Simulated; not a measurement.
# A breaking trace: apex to apex contact, between Cu (111) faces with pyramids, part 2 of 7

Wanted: the geometry, energy and conductance at each step of a pull.

DFT PBE, plane waves, PAW; relaxation of a junction, electrodes held but for their tips (the session's first sound run).

So far. Step 2 (Relaxing the junction, displacement 0 Å): The largest force component on a free atom ends at 0.018 eV/Å, under the limit of 0.05. The apex atoms end 2.43 Å apart.

### 3. Transmission between the leads, displacement 0 Å

This step: DFT PBE, plane waves, PAW; transmission of a junction between electrodes.

The cell is now read as a scatterer between two semi-infinite leads, named by two sites one period apart. The scattering states in its self-consistent potential are matched to the leads' states at each energy. A mesh across the current samples the surface zone of the faces.

File input.yaml:

```yaml
crystal:
  lattice:
    - [7.7003928471, 0.0, 0.0]
    - [3.8501964236, 6.6687358247, 0.0]
    - [0.0, 0.0, 20.8787417418]
  atoms:
    - { symbol: Cu, position: [0.722222222, 0.722222222, 0.0] }
    - { symbol: Cu, position: [0.722222222, 0.055555556, 0.0] }
    - { symbol: Cu, position: [0.722222222, 0.388888889, 0.0] }
    - { symbol: Cu, position: [0.055555556, 0.722222222, 0.0] }
    - { symbol: Cu, position: [0.0555555557, 0.0555555557, 0.0] }
    - { symbol: Cu, position: [0.0555555557, 0.3888888887, 0.0] }
    - { symbol: Cu, position: [0.388888889, 0.722222222, 0.0] }
    - { symbol: Cu, position: [0.3888888887, 0.0555555557, 0.0] }
    - { symbol: Cu, position: [0.388888889, 0.388888889, 0.0] }
    - { symbol: Cu, position: [0.8333333333, 0.8333333333, 0.100378725] }
    - { symbol: Cu, position: [0.833333333, 0.166666667, 0.100378725] }
    - { symbol: Cu, position: [0.833333333, 0.5, 0.100378725] }
    - { symbol: Cu, position: [0.166666667, 0.833333333, 0.100378725] }
    - { symbol: Cu, position: [0.1666666667, 0.1666666667, 0.100378725] }
    - { symbol: Cu, position: [0.166666667, 0.5, 0.100378725] }
    - { symbol: Cu, position: [0.5, 0.833333333, 0.100378725] }
    - { symbol: Cu, position: [0.5, 0.166666667, 0.100378725] }
    - { symbol: Cu, position: [0.5, 0.5, 0.100378725] }
    - { symbol: Cu, position: [0.9444444443, 0.9444444443, 0.20075745] }
    - { symbol: Cu, position: [0.944444444, 0.277777778, 0.20075745] }
    - { symbol: Cu, position: [0.9444444443, 0.6111111113, 0.20075745] }
    - { symbol: Cu, position: [0.277777778, 0.944444444, 0.20075745] }
    - { symbol: Cu, position: [0.277777778, 0.277777778, 0.20075745] }
    - { symbol: Cu, position: [0.277777778, 0.611111111, 0.20075745] }
    - { symbol: Cu, position: [0.6111111113, 0.9444444443, 0.20075745] }
    - { symbol: Cu, position: [0.611111111, 0.277777778, 0.20075745] }
    - { symbol: Cu, position: [0.611111111, 0.611111111, 0.20075745] }
    - { symbol: Cu, position: [0.3922710263, 0.3922710263, 0.295752081] }
    - { symbol: Cu, position: [0.7154579474, 0.3922710263, 0.295752081] }
    - { symbol: Cu, position: [0.3922710263, 0.7154579474, 0.295752081] }
    - { symbol: Cu, position: [0.5, 0.5, 0.3916706288] }
    - { symbol: Cu, position: [0.5, 0.5, 0.5079506462] }
    - { symbol: Cu, position: [0.6077289737, 0.6077289737, 0.603869194] }
    - { symbol: Cu, position: [0.2845420526, 0.6077289737, 0.603869194] }
    - { symbol: Cu, position: [0.6077289737, 0.2845420526, 0.603869194] }
    - { symbol: Cu, position: [0.388888889, 0.388888889, 0.698863825] }
    - { symbol: Cu, position: [0.388888889, 0.722222222, 0.698863825] }
    - { symbol: Cu, position: [0.3888888887, 0.0555555557, 0.698863825] }
    - { symbol: Cu, position: [0.722222222, 0.388888889, 0.698863825] }
    - { symbol: Cu, position: [0.722222222, 0.722222222, 0.698863825] }
    - { symbol: Cu, position: [0.722222222, 0.055555556, 0.698863825] }
    - { symbol: Cu, position: [0.0555555557, 0.3888888887, 0.698863825] }
    - { symbol: Cu, position: [0.055555556, 0.722222222, 0.698863825] }
    - { symbol: Cu, position: [0.0555555557, 0.0555555557, 0.698863825] }
    - { symbol: Cu, position: [0.5, 0.5, 0.79924255] }
    - { symbol: Cu, position: [0.5, 0.833333333, 0.79924255] }
    - { symbol: Cu, position: [0.5, 0.166666667, 0.79924255] }
    - { symbol: Cu, position: [0.833333333, 0.5, 0.79924255] }
    - { symbol: Cu, position: [0.8333333333, 0.8333333333, 0.79924255] }
    - { symbol: Cu, position: [0.833333333, 0.166666667, 0.79924255] }
    - { symbol: Cu, position: [0.166666667, 0.5, 0.79924255] }
    - { symbol: Cu, position: [0.166666667, 0.833333333, 0.79924255] }
    - { symbol: Cu, position: [0.1666666667, 0.1666666667, 0.79924255] }
    - { symbol: Cu, position: [0.611111111, 0.611111111, 0.899621275] }
    - { symbol: Cu, position: [0.6111111113, 0.9444444443, 0.899621275] }
    - { symbol: Cu, position: [0.611111111, 0.277777778, 0.899621275] }
    - { symbol: Cu, position: [0.9444444443, 0.6111111113, 0.899621275] }
    - { symbol: Cu, position: [0.9444444443, 0.9444444443, 0.899621275] }
    - { symbol: Cu, position: [0.944444444, 0.277777778, 0.899621275] }
    - { symbol: Cu, position: [0.277777778, 0.611111111, 0.899621275] }
    - { symbol: Cu, position: [0.277777778, 0.944444444, 0.899621275] }
    - { symbol: Cu, position: [0.277777778, 0.277777778, 0.899621275] }
kpoints:
  mp_grid: { grid: [4, 4, 1] }
scf:
  occupations: { method: fermi_dirac, width: 0.1 }
hamiltonian:
  xc: pbe
output:
  transmission:
    leads: [[53, 0]]
    e_range: [-0.42, 0.42]
    de: 0.035
    kmesh: [4, 4]
  write_potential: true
  write_density: true
  volumetric_format: npy
```

Command:

```bash
dft run input.yaml --threads 16 --pin off --max-ram 61440MiB --backend cuda --events-out ev --progress --plain --runs-dir out --max-vram 78GiB
```

Numbers of over 12 decimals in the logs are rounded to 6 here.

The program printed:

```text
[...]
Crystal: 62 atoms, lattice volume = 1072.163 Å³
Basis set: ecut = 420 eV, 20955 PW (Γ)
Bands: 707, of which v1, the nominal top of the filled ones, is band 589 counted from 1 (588 counted from 0)
Symmetry: 12 space group operations
[...]
k-points: 4 of 16
[...]
SCF iter   1: F=—  HF=-410747.971953 eV  |F-HF|=—  |Δ(HF+E_count)|=         —  Δρ=2.73e-3  dr2=1.84e-1  ethr=1.77e-3  ⟨swp⟩=6.0  Hψ=10591  notcnv=0  defer=128
[...]
SCF iter   6: F=—  HF=-410747.968391 eV  |F-HF|=—  |Δ(HF+E_count)|=   1.29e-2  Δρ=6.46e-5  dr2=1.14e-4  ethr=1.62e-7  ⟨swp⟩=2.2  Hψ=4614  notcnv=0  defer=303
[...]
SCF iter   9: F=—  HF=-410747.981900 eV  |F-HF|=—  |Δ(HF+E_count)|=   4.60e-7  Δρ=7.60e-6  dr2=6.97e-7  ethr=7.19e-10  ⟨swp⟩=2.0  Hψ=3803  notcnv=0  defer=303
[...]
SCF iter  11: F=-410747.981900 eV  HF=-410747.981900 eV  |F-HF|=6.52e-9  |Δ(HF+E_count)|=   2.03e-8  Δρ=1.71e-6  dr2=3.31e-8  ethr=8.49e-12  ⟨swp⟩=11.2  Hψ=12620  notcnv=0
SCF 1 converged in 11 iterations: F = -410747.981900 eV  dr2 = 3.31e-8
[...]
transmission: 27 of 108 steps passed
transmission: 50 of 108 steps passed
[...]
transmission: 108 of 108 steps passed
[...]
SCF converged after 11 iterations
[...]
--- Transmission ---
  basis      : 451 plane waves across, 27 finite elements along
  points     : 4, standing for a mesh of 4 x 4
  on the GPU : 4 of these points
  filling    : by the input's occupations and mesh, since the crystals that have channels conduct as metals do. If one of these is a semiconductor, that mesh has misplaced its level
  energies   : 25 from -0.420000 to 0.420000 eV about the Fermi level, 0.035000 eV apart; the leads are filled to 0.000000 eV, and channels, transmission and decay are at 0.000000 eV
  crystal 0  : Cu9, at the sites [53, 0], period 2.0958 Å, over 12.57 Å; its Hamiltonian steps by up to 27.3 meV: too much for a lead, lay more layers or, if its atoms are ordered, name the step of that order
    offset         : up to 0.0000 Å between an atom of the period and one for which it stands
    filled         : 20.2 meV over the level at which it is neutral
    channels       : 7.312500e0 a spin
    conductance    : 1.1016e15 S/m² at 300 K; may be off by some 0.1 % by where its bands' edges are placed, 19.2 % from the k-mesh, 0.1 % from the distance to neutral
  junction   : crystal 0 to crystal 0, -0.35 to 18.43 Å
    transmission   : 1.001901e0 a spin
    conductance    : 1.4687e14 S/m² at 300 K (1.3824e14 on every other point, 1.4567e14 on every other energy)
    error estimate : 0.8 % from the energy spacing and 51.7 % from band edges of the leads and from resonances (wavevectors taken as independent; lower de), 11.7 % from the k-mesh, 6.1 % from the steps of its leads' Hamiltonians or their offsets (lay more layers), 0.7 % from the distance to neutral
    resistance     : 5.9034e-3 Ω µm² beyond half of each lead's own
```

Wall time 34 s (1 × NVIDIA GB200 with 16 threads of Arm Neoverse V2, shared host); peak memory 4.8 GiB; 3.7 min of CPU time.

This step gave:

```
energy at zero smearing                                      : -410747.5951 eV
transmission at the Fermi level (a spin, zone mean)          : 1.002
potential step in the lower lead                             : 27.3 meV
conductance of the junction                                  : 0.9734 G₀
conductance of the bulk lead, a 3×3 cell, mean over the mesh : 7.301 G₀
channels of the bulk lead, one spin, mean over the mesh      : 7.312
```

Table of transmission, one spin by energy, zero at the Fermi level:

```csv
energy (eV),"transmission, one spin"
-0.420,0.994
-0.385,0.990
-0.315,0.976
-0.280,0.966
-0.210,0.929
-0.175,0.893
-0.140,0.806
-0.070,0.912
-0.035,1.00
0.000,1.00
0.035,0.967
0.070,0.946
0.140,0.917
0.175,0.910
0.210,0.907
0.280,0.909
0.315,0.909
0.385,0.918
0.420,0.924
```

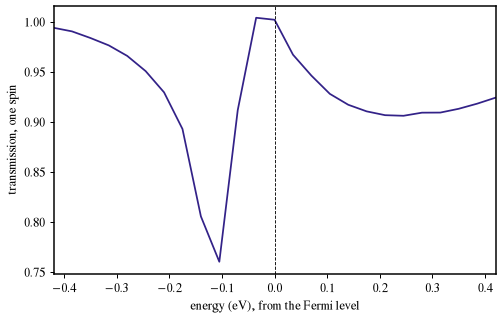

Transmission, one spin, plotted against energy.

Table of open channels of the lead, one spin by energy, zero at the Fermi level:

```csv
energy (eV),"open channels of the lead, one spin"
-0.420,6.56
-0.385,6.56
-0.315,7.31
-0.280,7.69
-0.210,7.69
-0.175,7.69
-0.140,7.69
-0.070,7.31
-0.035,7.31
0.000,7.31
0.035,6.94
0.070,7.31
0.140,7.31
0.175,7.31
0.210,7.31
0.280,7.31
0.315,7.31
0.385,7.31
0.420,7.31
```

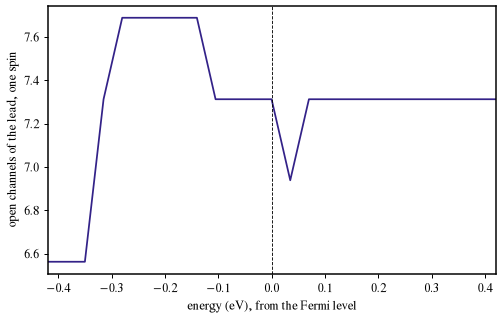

Open channels of the lead, one spin against energy.

The planar mean of the electrostatic potential energy, less the Fermi level oscillates, so the rows of the table below give means over windows of 2.18 Å about each position, cut where the curve ends. Its maxima inside the range that stand out by 2 % of the span (Å: eV): 1.0: 0.110, 3.2: 0.0797, 5.4: 1.31, 7.4: 3.33, 9.4: 4.27, 11.5: 3.36, 13.5: 1.32, 15.7: 0.117, 17.7: 0.0812, 19.9: 0.106. Its minima: 2.0: -17.1, 4.2: -17.1, 6.2: -2.69, 8.3: 2.15, 10.6: 2.12, 12.5: -2.53, 14.6: -17.1, 16.7: -17.2, 18.8: -17.1.

Planar mean of the electrostatic potential energy, less the Fermi level against z; means over each step:

```csv
z (Å),"planar mean of the electrostatic potential energy, less the Fermi level (eV)"
1.09,-8.91
3.27,-8.84
5.45,-3.39
7.63,2.26
9.81,3.32
11.99,0.554
14.17,-7.67
16.35,-8.42
18.53,-8.29
20.71,-6.09
```

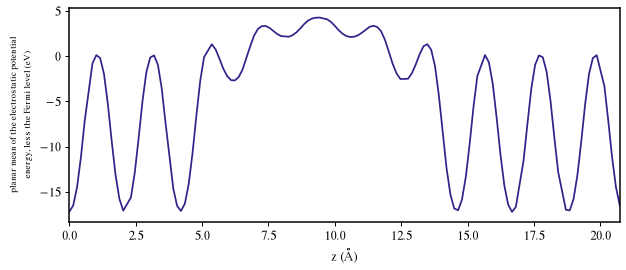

Planar mean of the electrostatic potential energy, less the Fermi level against z.

By hand: the program gives 1.4687 × 10^14 S/m² over the cell's cross-section of 51.35 Å² = 5.135 × 10^-19 m², so one cell conducts 7.542 × 10^-5 S. Divided by G0 = 2e²/h = 7.748 × 10^-5 S this is 0.973 G0, a resistance of 13.3 kΩ.

The conductance is 0.973 G₀. The lead's Hamiltonian steps by 27.3 meV, which the program calls too much for a lead. The largest term of the program's error estimate is 52 %, from band edges of the leads and from resonances.

### 4. Relaxing the junction, displacement 0.3 Å

This step: DFT PBE, plane waves, PAW; relaxation of a junction, electrodes held but for their tips.

The electrodes are moved to a displacement of 0.3 Å, starting from the last relaxed geometry, with the added length put in thirds behind each tip atom and into one gap between the tips; the free atoms then relax.

The cell differs from the one that the last finished run ended in (c 20.879 → 21.179 Å).

File input.yaml:

```yaml
crystal:
  lattice:
    - [7.7003928471, 0.0, 0.0]
    - [3.8501964236, 6.6687358247, 0.0]
    - [0.0, 0.0, 21.1787417418]
  atoms:
    - { symbol: Cu, position: [0.722222222, 0.722222222, 0.0] }
    - { symbol: Cu, position: [0.722222222, 0.055555556, 0.0] }
    - { symbol: Cu, position: [0.722222222, 0.388888889, 0.0] }
    - { symbol: Cu, position: [0.055555556, 0.722222222, 0.0] }
    - { symbol: Cu, position: [0.055555556, 0.055555556, 0.0] }
    - { symbol: Cu, position: [0.055555556, 0.388888889, 0.0] }
    - { symbol: Cu, position: [0.388888889, 0.722222222, 0.0] }
    - { symbol: Cu, position: [0.388888889, 0.055555556, 0.0] }
    - { symbol: Cu, position: [0.388888889, 0.388888889, 0.0] }
    - { symbol: Cu, position: [0.833333333, 0.833333333, 0.098956846] }
    - { symbol: Cu, position: [0.833333333, 0.166666667, 0.098956846] }
    - { symbol: Cu, position: [0.833333333, 0.5, 0.098956846] }
    - { symbol: Cu, position: [0.166666667, 0.833333333, 0.098956846] }
    - { symbol: Cu, position: [0.166666667, 0.166666667, 0.098956846] }
    - { symbol: Cu, position: [0.166666667, 0.5, 0.098956846] }
    - { symbol: Cu, position: [0.5, 0.833333333, 0.098956846] }
    - { symbol: Cu, position: [0.5, 0.166666667, 0.098956846] }
    - { symbol: Cu, position: [0.5, 0.5, 0.098956846] }
    - { symbol: Cu, position: [0.944444444, 0.944444444, 0.197913691] }
    - { symbol: Cu, position: [0.944444444, 0.277777778, 0.197913691] }
    - { symbol: Cu, position: [0.944444444, 0.611111111, 0.197913691] }
    - { symbol: Cu, position: [0.277777778, 0.944444444, 0.197913691] }
    - { symbol: Cu, position: [0.277777778, 0.277777778, 0.197913691] }
    - { symbol: Cu, position: [0.277777778, 0.611111111, 0.197913691] }
    - { symbol: Cu, position: [0.611111111, 0.944444444, 0.197913691] }
    - { symbol: Cu, position: [0.611111111, 0.277777778, 0.197913691] }
    - { symbol: Cu, position: [0.611111111, 0.611111111, 0.197913691] }
    - { symbol: Cu, position: [0.392271026, 0.392271026, 0.291562709] }
    - { symbol: Cu, position: [0.715457947, 0.392271026, 0.291562709] }
    - { symbol: Cu, position: [0.392271026, 0.715457947, 0.291562709] }
    - { symbol: Cu, position: [0.5, 0.5, 0.390844272] }
    - { symbol: Cu, position: [0.5, 0.5, 0.510198882] }
    - { symbol: Cu, position: [0.607728974, 0.607728974, 0.609480445] }
    - { symbol: Cu, position: [0.284542053, 0.607728974, 0.609480445] }
    - { symbol: Cu, position: [0.607728974, 0.284542053, 0.609480445] }
    - { symbol: Cu, position: [0.388888889, 0.388888889, 0.703129463] }
    - { symbol: Cu, position: [0.388888889, 0.722222222, 0.703129463] }
    - { symbol: Cu, position: [0.388888889, 0.055555556, 0.703129463] }
    - { symbol: Cu, position: [0.722222222, 0.388888889, 0.703129463] }
    - { symbol: Cu, position: [0.722222222, 0.722222222, 0.703129463] }
    - { symbol: Cu, position: [0.722222222, 0.055555556, 0.703129463] }
    - { symbol: Cu, position: [0.055555556, 0.388888889, 0.703129463] }
    - { symbol: Cu, position: [0.055555556, 0.722222222, 0.703129463] }
    - { symbol: Cu, position: [0.055555556, 0.055555556, 0.703129463] }
    - { symbol: Cu, position: [0.5, 0.5, 0.802086309] }
    - { symbol: Cu, position: [0.5, 0.833333333, 0.802086309] }
    - { symbol: Cu, position: [0.5, 0.166666667, 0.802086309] }
    - { symbol: Cu, position: [0.833333333, 0.5, 0.802086309] }
    - { symbol: Cu, position: [0.833333333, 0.833333333, 0.802086309] }
    - { symbol: Cu, position: [0.833333333, 0.166666667, 0.802086309] }
    - { symbol: Cu, position: [0.166666667, 0.5, 0.802086309] }
    - { symbol: Cu, position: [0.166666667, 0.833333333, 0.802086309] }
    - { symbol: Cu, position: [0.166666667, 0.166666667, 0.802086309] }
    - { symbol: Cu, position: [0.611111111, 0.611111111, 0.901043154] }
    - { symbol: Cu, position: [0.611111111, 0.944444444, 0.901043154] }
    - { symbol: Cu, position: [0.611111111, 0.277777778, 0.901043154] }
    - { symbol: Cu, position: [0.944444444, 0.611111111, 0.901043154] }
    - { symbol: Cu, position: [0.944444444, 0.944444444, 0.901043154] }
    - { symbol: Cu, position: [0.944444444, 0.277777778, 0.901043154] }
    - { symbol: Cu, position: [0.277777778, 0.611111111, 0.901043154] }
    - { symbol: Cu, position: [0.277777778, 0.944444444, 0.901043154] }
    - { symbol: Cu, position: [0.277777778, 0.277777778, 0.901043154] }
kpoints:
  mp_grid: { grid: [2, 2, 1] }
scf:
  occupations: { method: fermi_dirac, width: 0.1 }
hamiltonian:
  xc: pbe
relax:
  constraints:
    - { sites: [0, 1, 2, 3, 4, 5, 6, 7, 8, 9, 10, 11, 12, 13, 14, 15, 16, 17, 18, 19, 20, 21, 22, 23, 24, 25, 26, 35, 36, 37, 38, 39, 40, 41, 42, 43, 44, 45, 46, 47, 48, 49, 50, 51, 52, 53, 54, 55, 56, 57, 58, 59, 60, 61] }
  f_tol: 0.05
  max_steps: 45
```

The program printed:

```text
[...]
Crystal: 62 atoms, lattice volume = 1087.568 Å³
Basis set: ecut = 420 eV, 21257 PW (Γ), exchange–correlation on 108×108×288 points (8 copies of the dense FFT grid, shifted against one another)
Bands: 707, of which v1, the nominal top of the filled ones, is band 589 counted from 1 (588 counted from 0)
Symmetry: 12 space group operations
[...]
k-points: 2 of 4
[...]
- { symbol: Cu, position: [0.055556, 0.055556, 1.4516128274769202e-10] }
    - { symbol: Cu, position: [0.055556, 0.388889, 1.4516128274769202e-10] }
    - { symbol: Cu, position: [0.388889, 0.722222, 1.4516128274769202e-10] }
    - { symbol: Cu, position: [0.388889, 0.055556, 1.4516128274769202e-10] }
[...]
- { symbol: Cu, position: [0.944444444, 0.277778, 0.901043] }
    - { symbol: Cu, position: [0.277777778, 0.611111111, 0.901043] }
    - { symbol: Cu, position: [0.277778, 0.944444444, 0.901043] }
    - { symbol: Cu, position: [0.277778, 0.277777778, 0.901043] }
[key lines of the parts left out:]
SCF converged after 8 iterations
```

Elapsed: 2.7 s, on 1 × NVIDIA GB200 with 16 threads; peak memory 1.5 GiB.

Relaxation path:

```csv
step,energy less that of the first step (eV),largest force component (eV/Å)
1,0.0000,0.2192
2,-0.0092,0.1487
3,-0.0163,0.0061
```

The run keeps the 12 symmetry operations that it works with, so distortions that break them were not tested.

The atoms that moved most (Å):

```csv
atom,dx,dy,dz,length
Cu28,0.009,0.005,0.019,0.022
Cu29,-0.009,0.005,0.019,0.022
Cu30,0.000,-0.010,0.019,0.022
Cu33,-0.009,-0.005,-0.019,0.022
Cu34,0.009,-0.005,-0.019,0.022
Cu35,0.000,0.010,-0.019,0.022
Cu32,0.000,0.000,0.020,0.020
Cu31,0.000,0.000,-0.020,0.020
```

By hand: the energy changes by +0.1614 eV over 0.30 Å, a mean force of 0.538 eV/Å × 1.602 = 0.86 nN, on the relaxations' thin mesh.

The largest force component on a free atom ends at 0.006 eV/Å, under the limit of 0.05. The apex atoms end 2.57 Å apart.

(Part 2 of 7 ends here.)

[Logs are printed without paths, hosts, clocks, repeated set-up lines and the standing remarks that a program may print on its own settings, such as how far it seeks lower states.]

[Hosts, paths, dates, database ids (printed as entryN), source tags and the programs' standing remarks are cut or masked in the printed files.]
